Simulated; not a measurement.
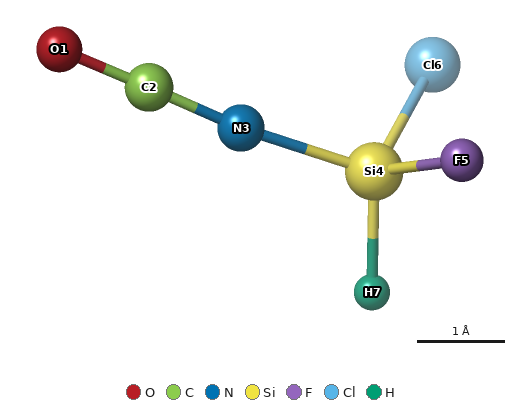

**Figure 1.** The structure (ball-and-stick view, seen at a tilt; atoms are numbered from 1 in the order of the input). Bond lengths as drawn: Cl–Si 2.05 Å, C–N 1.20 Å, C–O 1.17 Å, F–Si 1.61 Å, H–Si 1.47 Å and N–Si 1.70 Å.

## Single-point calculation of CHClFNOSi

- system: CHClFNOSi, SMILES O=C=N[SiH](F)Cl
- method: wB97M-V/def2-SVP, RKS

The geometry was optimised with B3LYP/def2-SVP.

## The input
```yaml
crystal:
  periodic: [false, false, false]
  atoms:
    - symbol: O
      position_ang: [0.865979, -2.528914, 1.526115]
    - symbol: C
      position_ang: [0.528830, -1.609688, 0.891047]
    - symbol: N
      position_ang: [0.174084, -0.673636, 0.224431]
    - symbol: Si
      position_ang: [-0.291864, 0.754093, -0.572693]
    - symbol: F
      position_ang: [0.951348, 1.261263, -1.467359]
    - symbol: Cl
      position_ang: [-0.721756, 2.215272, 0.803829]
    - symbol: H
      position_ang: [-1.445421, 0.513410, -1.451070]
basis:
  gaussian: {orbitals: def2-SVP}
hamiltonian: {xc: {name: wB97M-V}}
```

Run on 1 thread of Arm Neoverse V1, 24 GiB of memory available, shared host.

Command:
```bash
dft run molecule.yaml --threads 1 --pin off --max-ram 3480MiB --events-out events.jsonl --progress --plain --runs-dir runs
```

## What the program printed
```
Functional definition: wB97M-V
  name "wB97M-V"
  parameter omega = 0.3/bohr
  parameter cx = 0.15
  parameter cx01 = 1.007
  parameter cx10 = 0.259
  parameter css00 = 0.443
  parameter css04 = -1.437
  parameter css10 = -4.535
  parameter css20 = -3.390
  parameter css43 = 4.278
  parameter cos00 = 1.000
  parameter cos10 = 1.358
  parameter cos20 = 2.924
  parameter cos21 = -8.812
  parameter cos60 = -1.390
  parameter cos61 = 9.142
  parameter b = 6.0
  parameter c = 0.01
  gx(w, u) = 1 - cx + cx01*u + cx10*w
  gss(w, u) = css00 + css04*u^4 + css10*w + css20*w^2 + css43*w^4*u^3
  gos(w, u) = cos00 + cos10*w + (cos20 + cos21*u)*w^2 + (cos60 + cos61*u)*w^6
  exchange = spin_sum(e_x_unif_sr(omega)*gx(b97_w, b97_u_x)) + cx*exact_x_sr(omega) + exact_x_lr(omega)
  correlation = spin_sum(e_c_pw_mod_same_spin*gss(b97_w, b97_u_same))
      + integral(e_c_pw_mod_opposite_spin*gos(b97_w_opposite, b97_u_opposite)) + vv10(b, c)
919 factors; integrals over basis functions are off by at most 1.1e-3 eV
225 factors; integrals over basis functions are off by at most 6.0e-6 eV
mean field evaluation 1: about -27691.8711 eV, gradient 5.1e1 eV
mean field evaluation 2: about -27691.8804 eV, gradient 5.4e1 eV
mean field evaluation 4: about -27696.4871 eV, gradient 2.7e0 eV
mean field evaluation 8: about -27696.5915 eV, gradient 1.9e-1 eV
mean field evaluation 16: about -27696.5916 eV, gradient 8.2e-5 eV
mean field -27696.59157576 eV, -1017.8309669851 hartree, gradient 8.2e-5 eV, S^2 0.000000; 0 other end points of the search recorded, 0 dependent functions left out
reference -27696.59160677 eV, -1017.8309681246 hartree; 31, 31 occupied and 66, 66 virtual orbitals, 919 factors
Total energy: -27696.59160677 eV, -1017.8309681246 hartree
```

## Key numbers

```json
{"quantity": "outcome", "value": "converged"}
{"quantity": "total energy", "value": "−1017.830968 hartree"}
{"quantity": "basis functions", "value": "97"}
{"quantity": "SCF solution under orbital rotations", "value": "stable"}
{"quantity": "wall time", "value": "14 s"}
{"quantity": "peak memory", "value": "0.27 GiB"}
```
